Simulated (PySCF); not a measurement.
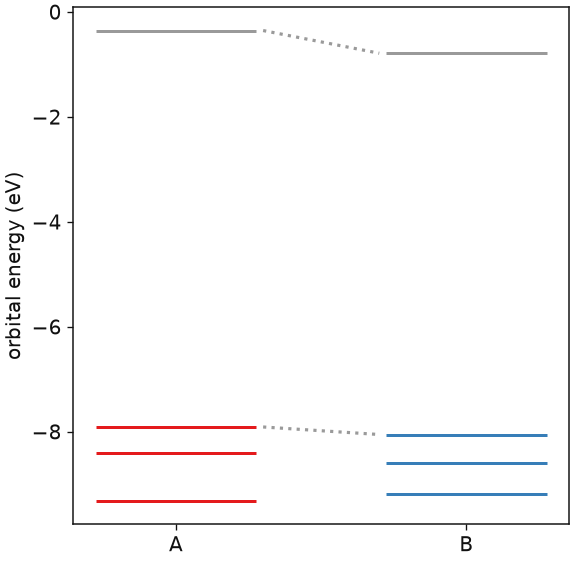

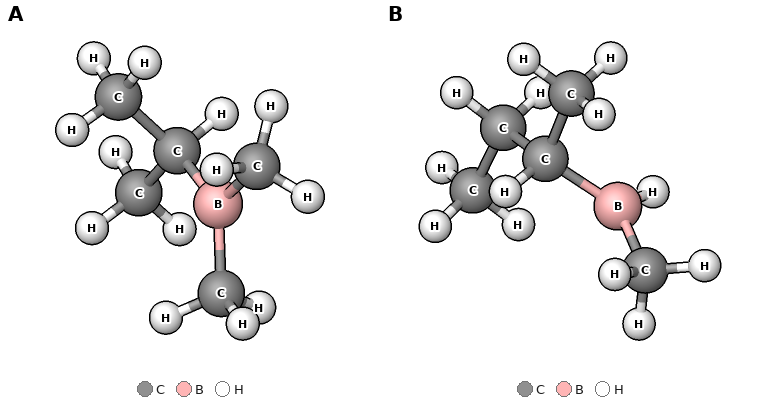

Related molecules: A is C₅H₁₃B, SMILES CB(C)C(C)C; B is C₅H₁₃B, SMILES CB[C@@H](C)CC. Frontier orbital energies, PBE0/def2-SVPD, PySCF, at a GFN2-xTB geometry (no frequency check); drawn are at most three filled levels and, in grey, the LUMO with any level within 0.03 eV of it; dotted lines join the HOMOs and the LUMOs.

> What does the change do to the frontier levels?

From A to B the HOMO falls by 0.14 eV and the LUMO falls by 0.43 eV, so the separation goes from 7.56 to 7.27 eV.

Limits of at least one run: one conformer of a flexible molecule; the tight-binding geometry is rougher than a DFT one and adds to the error.

Cost: of two timed runs behind this (TDDFT PBE0/def2-SVPD; inputs of 19 atoms), the shorter took 46 s of wall time and the longer 54 s, on one thread of Arm Neoverse V2. The hosts were shared with other jobs, which can slow a run.
